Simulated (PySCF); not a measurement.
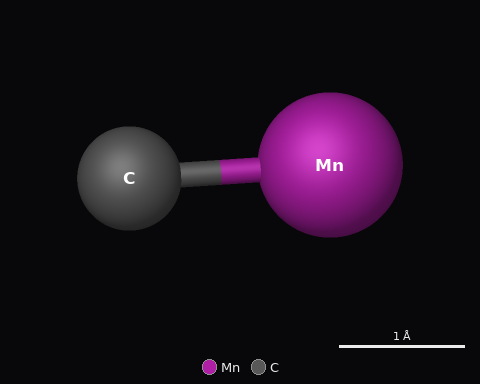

A diatomic species, drawn at its MN15/def2-TZVPP (UKS) bond length. State: neutral, quartet. Singly occupied orbitals: δ↑↑ σ↑. Program: PySCF 2.14.0; Mn def2-TZVPP, C def2-TZVPP; non-relativistic.

Give the equilibrium distance, the harmonic wavenumber and the dissociation energy to ground-configuration atoms with HSE06/def2-TZVPP (UKS); LDA/def2-TZVPP (UKS); MN15/def2-TZVPP (UKS); PBE0/def2-TZVPP (UKS); r2SCAN0/def2-TZVPP (UKS); revPBE/def2-TZVPP (UKS).

The species is CMn.

```csv
level,r_e (Å),ω_e (cm⁻¹),D_e (eV)
HSE06/def2-TZVPP (UKS),1.756,526,3.26
LDA/def2-TZVPP (UKS),1.555,972,5.73
MN15/def2-TZVPP (UKS),1.623,482,3.30
PBE0/def2-TZVPP (UKS),1.759,522,3.25
r2SCAN0/def2-TZVPP (UKS),1.846,536,3.03
revPBE/def2-TZVPP (UKS),1.606,805,4.54
```

The determinant isn't a pure spin state (⟨S²⟩ up to 5.86).
